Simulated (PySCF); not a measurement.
# CoO: EPR calculation

CoO, multiplicity 4, computed with UKS HF, IGLO-III on O, def2-TZVP-core on Co, non-relativistic, mean-field spin-orbit, GIAO (PySCF 2.14.0).

The run did not end well.

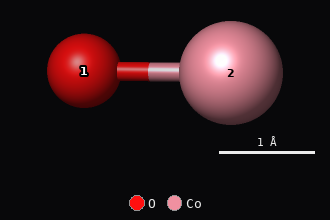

Figure 1. The structure as given in the input (ball-and-stick view, seen at a tilt; atoms are numbered from 1 in the order of the input). Sticks mark near contacts. Bond lengths as drawn: Co–O 1.59 Å.

### Input file
```
{"job": {"kind": "epr", "xc": "HF"}, "charge": 0, "multiplicity": 4}
O      0.820325    -0.080798     0.006928
Co    -0.770605    -0.006922    -0.029148
```

The first line tells a small driver script what to run in PySCF; the rest is the geometry in Å.

Run on 1 CPU thread, shared host.

Command:
```bash
OMP_NUM_THREADS=1 python <driver script> task.json out
```

### The program's output
```
starts in def2-SVP, energy above the lowest (Eh): 0.00000 0.00000 0.04616
UKS, final grid
  cycle   1  E = -1431.09022535  |g| = 1.99e+01
  cycle   2  E = -1363.33347853  |g| = 1.21e+01
  cycle   3  E = -1412.89378898  |g| = 1.29e+01
  cycle   4  E = -1434.45040332  |g| = 9.01e+00
  cycle   5  E = -1447.62964324  |g| = 5.63e+00
  cycle   6  E = -1455.10337543  |g| = 1.38e+00
  cycle   7  E = -1455.15332234  |g| = 2.01e+00
  cycle   8  E = -1455.69965000  |g| = 1.22e+00
  cycle   9  E = -1456.04690494  |g| = 3.44e-01
  cycle  10  E = -1456.09086063  |g| = 1.55e-01
[... 160 cycles left out ...]
  cycle 111  E = -1456.13679135  |g| = 1.63e-02
  cycle 112  E = -1456.13685588  |g| = 1.43e-02
  cycle 113  E = -1456.13631942  |g| = 1.54e-02
  cycle 114  E = -1456.13566380  |g| = 1.67e-02
  cycle 115  E = -1456.13626292  |g| = 1.04e-02
  cycle 116  E = -1456.13664038  |g| = 9.92e-03
  cycle 117  E = -1456.13704470  |g| = 9.26e-03
  cycle 118  E = -1456.13727718  |g| = 9.69e-03
  cycle 119  E = -1456.13750612  |g| = 1.03e-02
  cycle 120  E = -1456.13673451  |g| = 1.62e-02
E = -1456.13673451 Eh   <S^2> = 3.8046 (exact 3.7500)
```

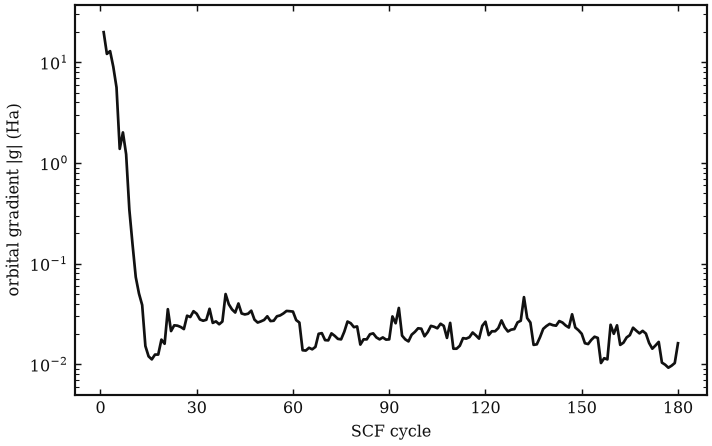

Figure 2. Convergence of the self-consistent field: orbital gradient |g| against the SCF cycle. All cycles printed in the log are drawn one after another.

### What the run reported

```csv
quantity,value
outcome,not converged
total energy,−1456.136735 hartree
⟨S²⟩,3.805
wall time,41 s
peak memory,0.32 GiB
```

The run did not converge. At least one of its steps failed, so the values that rest on that step are not results.

Hardware: one thread of Arm Neoverse N1. The machine was shared with other jobs.
